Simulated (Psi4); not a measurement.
# [NH2]− (SMILES [NH2-]) at PBE/aug-cc-pVDZ (Cholesky decomposition, cholesky tolerance 1e-05, sweep point 7)

Aim: the vertical ionisation energy of [NH2]− at PBE/aug-cc-pVDZ (Cholesky decomposition, cholesky tolerance 1e-05, sweep point 7), from 2 runs. 

The calculation is run with Psi4 1.11.

### Step 1. The system as given

[NH2]−: 3 atoms, total charge -1, spin state singlet. As SMILES, `[NH2-]`. The shape is that of a PBE0-D4/def2-TZVPD optimisation.

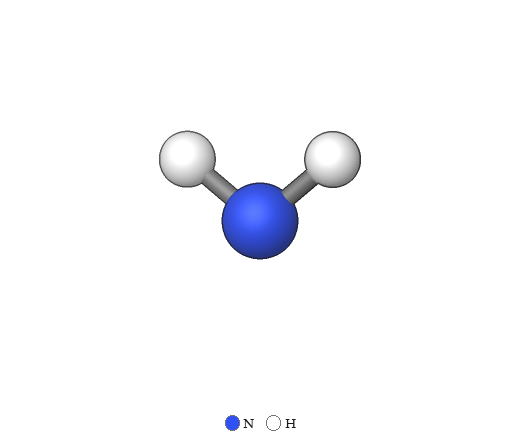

Viewed from a chosen angle; nitrogen blue, hydrogen white.

### Step 2. The energy at PBE/aug-cc-pVDZ (Cholesky decomposition, cholesky tolerance 1e-05, sweep point 7)

Contents of job.py:

```python
import psi4

psi4.set_memory(1600000000)
psi4.set_num_threads(1)
psi4.set_output_file('output.dat', False)

molecule = psi4.geometry("""
-1 1
N      0.64666428    -0.38361440     0.31879680
H      0.23716063     1.51404857     0.29479728
H     -0.88382491    -1.13043417    -0.61359407
units au
symmetry c1
""")

psi4.set_options({
    'puream': True,
    'scf_type': 'cd',
    'dft_radial_points': 99,
    'dft_spherical_points': 590,
    'cholesky_tolerance': 1e-05,
})

energy_value = psi4.energy('pbe/aug-cc-pVDZ', molecule=molecule)
print(f'pbe/aug-cc-pVDZ energy: {energy_value:.10f} Eh')
```

The run is started by

```sh
$ python job.py
```

output.dat:

```text
[...]
  Running in c1 symmetry.
[...]
  Nuclear repulsion =    7.542852420928845
[...]
  Multiplicity = 1
[...]
  Nalpha       = 5
  Nbeta        = 5
[...]
    Number of basis functions: 41
[...]
   @RKS iter   1:   -55.26407136979864    1.35932e-01   2.60831e-02 DIIS/ADIIS
[...]
   @RKS iter   8:   -55.84567624451838   -3.22065e-07   4.33444e-07 DIIS
[...]
    Orbital Energies [Eh]
    ---------------------
    Doubly Occupied:
       1A    -13.679799     2A     -0.430540     3A     -0.103471
       4A      0.031147     5A      0.098994
[...]
  @RKS Final Energy:   -55.84567624451838
   => Energetics <=
    Nuclear Repulsion Energy =              7.5428524209288454
    One-Electron Energy =                 -93.1026060254438619
    Two-Electron Energy =                  37.4175334233306458
    DFT Exchange-Correlation Energy =      -7.7034560633340172
    Empirical Dispersion Energy =           0.0000000000000000
    VV10 Nonlocal Energy =                  0.0000000000000000
    Total Energy =                        -55.8456762445183799
[...]
 Multipole Moments:
 ------------------------------------------------------------------------------------
     Multipole            Electronic (a.u.)      Nuclear  (a.u.)        Total (a.u.)
 ------------------------------------------------------------------------------------
 L = 1.  Multiply by 2.5417464519 to convert [e a0] to [Debye]
 Dipole X            :          0.4802924           -0.9370214           -0.4567290
 Dipole Y            :         -0.2569904            0.5013879            0.2443975
 Dipole Z            :          0.0000000           -0.0000000            0.0000000
 Magnitude           :                                                    0.5180073
[...]
```

On the terminal:

```text
pbe/aug-cc-pVDZ energy: -55.8456762445 Eh
```

It took 3.9 s on 1 thread of Intel Xeon Platinum 8488C (Sapphire Rapids), shared host; peak memory 0.46 GiB.

### Step 3. Doublet neutral NH2, same level

Contents of h2n.py:

```python
import psi4

psi4.set_memory('1600 MB')
psi4.set_num_threads(1)
psi4.set_output_file('psi4.out', False)

mol = psi4.geometry("""
0 2
N      0.64666428    -0.38361440     0.31879680
H      0.23716063     1.51404857     0.29479728
H     -0.88382491    -1.13043417    -0.61359407
units bohr
symmetry c1
""")

options = {'basis': 'aug-cc-pVDZ', 'reference': 'uks', 'puream': True, 'scf_type': 'cd', 'dft_radial_points': 99, 'dft_spherical_points': 590, 'cholesky_tolerance': 1e-05, 'maxiter': 150}
psi4.set_options(options)

E, wfn = psi4.energy('PBE', molecule=mol, return_wfn=True)
print('E =', round(E, 9))
for k, v in sorted(psi4.core.scalar_variables().items()):
    print(f'{k:45s} {v:18.10f}')
```

The run is started by

```sh
$ python h2n.py
```

psi4.out:

```text
[...]
  Running in c1 symmetry.
[...]
  Nuclear repulsion =    7.542852420928845
[...]
  Multiplicity = 2
[...]
  Nalpha       = 5
  Nbeta        = 4
[...]
    Number of basis functions: 41
[...]
   @UKS iter   1:   -55.65851195164510   -2.58509e-01   1.38850e-02 ADIIS/DIIS
[...]
   @UKS iter   7:   -55.81619602539991   -6.49128e-08   8.01540e-07 DIIS
[...]
   @S^2 Observed:                7.527048546E-01
[...]
    Orbital Energies [Eh]
    ---------------------
    Alpha Occupied:
       1A    -14.037721     2A     -0.784495     3A     -0.425798
       4A     -0.288548     5A     -0.274726
    Alpha Virtual:
       6A     -0.027996     7A      0.019887     8A      0.075671
       9A      0.080370    10A      0.106174    11A      0.132458
      12A      0.138093    13A      0.181085    14A      0.241276
      15A      0.241373    16A      0.271290    17A      0.406775
      18A      0.444938    19A      0.479730    20A      0.496661
      21A      0.544963    22A      0.601561    23A      0.669915
      24A      0.670907    25A      0.831908    26A      0.906958
[...]
  @UKS Final Energy:   -55.81619602539991
   => Energetics <=
    Nuclear Repulsion Energy =              7.5428524209288454
    One-Electron Energy =                 -90.0971722589221713
    Two-Electron Energy =                  34.2446507358465340
    DFT Exchange-Correlation Energy =      -7.5065269232531247
    Empirical Dispersion Energy =           0.0000000000000000
    VV10 Nonlocal Energy =                  0.0000000000000000
    Total Energy =                        -55.8161960253999112
[...]
 Multipole Moments:
 ------------------------------------------------------------------------------------
     Multipole            Electronic (a.u.)      Nuclear  (a.u.)        Total (a.u.)
 ------------------------------------------------------------------------------------
 L = 1.  Multiply by 2.5417464519 to convert [e a0] to [Debye]
 Dipole X            :          0.3336269           -0.9370214           -0.6033945
 Dipole Y            :         -0.1785129            0.5013879            0.3228750
 Dipole Z            :          0.0000000           -0.0000000            0.0000000
 Magnitude           :                                                    0.6843487
[...]
```

The script printed:

```text
E = -55.816196025
CURRENT ENERGY                                    -55.8161960254
CURRENT REFERENCE ENERGY                          -55.8161960254
DD SOLVATION ENERGY                                 0.0000000000
DFT FUNCTIONAL TOTAL ENERGY                       -55.8161960254
DFT TOTAL ENERGY                                  -55.8161960254
DFT VV10 ENERGY                                     0.0000000000
DFT XC ENERGY                                      -7.5065269233
GRID ELECTRONS ALPHA                                5.0000000193
GRID ELECTRONS BETA                                 4.0000000303
GRID ELECTRONS TOTAL                                9.0000000497
NUCLEAR REPULSION ENERGY                            7.5428524209
ONE-ELECTRON ENERGY                               -90.0971722589
PCM POLARIZATION ENERGY                             0.0000000000
PE ENERGY                                           0.0000000000
SCF ITERATION ENERGY                              -55.8161960254
SCF ITERATIONS                                      7.0000000000
SCF TOTAL ENERGY                                  -55.8161960254
TWO-ELECTRON ENERGY                                34.2446507358
XC GRID RADIAL POINTS                              99.0000000000
XC GRID SPHERICAL POINTS                          590.0000000000
XC GRID TOTAL POINTS                           171448.0000000000
```

Wall time 4.5 s (1 thread of Intel Xeon Platinum 8488C (Sapphire Rapids), shared host); peak memory 0.46 GiB.

### Step 4. Summary of results

At PBE/aug-cc-pVDZ (Cholesky decomposition, cholesky tolerance 1e-05, sweep point 7):

```
                                                             quantity         value
                                         singlet [NH2]−: total energy  -55.84568 Eh
                                          singlet [NH2]−: HOMO energy       2.69 eV
                                          singlet [NH2]−: LUMO energy       3.62 eV
singlet [NH2]−: HOMO–LUMO gap (to an unbound level, set by the basis)       0.92 eV
                                    doublet neutral NH2: total energy  -55.81620 Eh
                                   doublet neutral NH2: dipole moment        1.74 D
              doublet neutral NH2: HOMO energy (highest over α and β)      -7.26 eV
               doublet neutral NH2: LUMO energy (lowest over α and β)      -4.55 eV
                                            doublet neutral NH2: ⟨S²⟩         0.753
                  vertical detachment energy (to the doublet neutral)      0.802 eV
```

The vertical ionisation energy comes to 0.80 eV (18.5 kcal/mol). −ε(HOMO) before ionisation, -2.69 eV, is 3.50 eV below this ionisation energy. The HOMO (singlet [NH2]−) lies at positive energy, 2.69 eV, as semi-local functionals often give for anions; only total energies tell whether the electron is bound.
